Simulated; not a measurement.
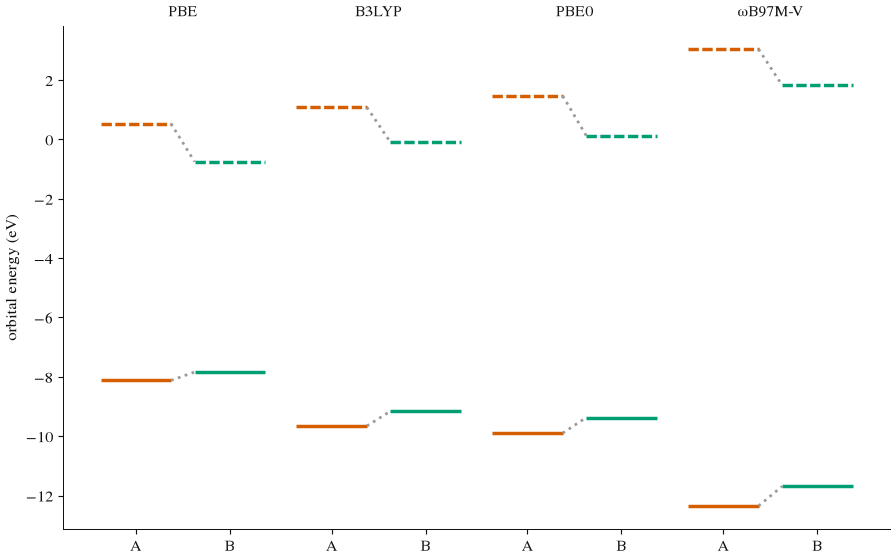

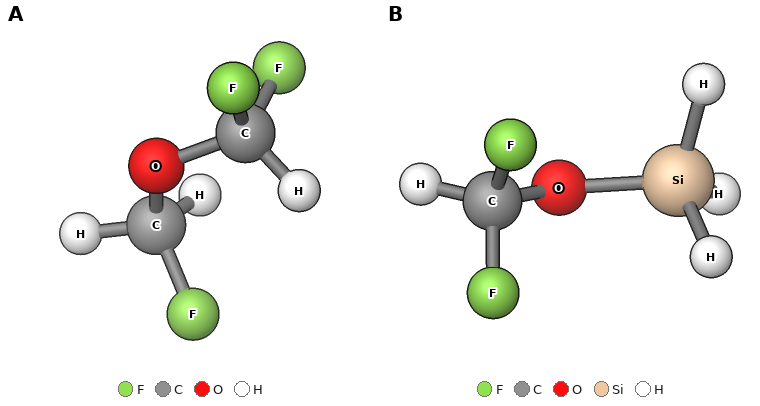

One change: A, C₂H₃F₃O (SMILES FCOC(F)F), becomes B, CH₄F₂OSi (SMILES FC(F)O[SiH3]). CH₂F (bound through C) on O is replaced by SiH₃. HOMO (solid) and LUMO (dashed) computed in def2-TZVPP at PBE0-D4/def2-TZVP geometries, both minima by their frequencies, gas phase. Empty levels above zero depend strongly on the basis.

Question: What does the change do to HOMO and LUMO?

Answer: PBE: the HOMO rises by 0.28 eV, the LUMO falls by 1.28 eV, and the separation goes from 8.65 to 7.09 eV. B3LYP: the HOMO rises by 0.49 eV, the LUMO falls by 1.18 eV, and the separation goes from 10.74 to 9.07 eV. PBE0: the HOMO rises by 0.53 eV, the LUMO falls by 1.34 eV, and the separation goes from 11.36 to 9.50 eV. ωB97M-V: the HOMO rises by 0.66 eV, the LUMO falls by 1.21 eV, and the separation goes from 15.39 to 13.52 eV.

Question: Do the functionals agree on the effect?

Answer: They agree on the direction for both levels; the HOMO shift lies between 0.28 and 0.66 eV and the LUMO shift between −1.34 and −1.18 eV, while the separations themselves differ by up to 6.7 eV between functionals.

Note: one conformer of each flexible molecule.
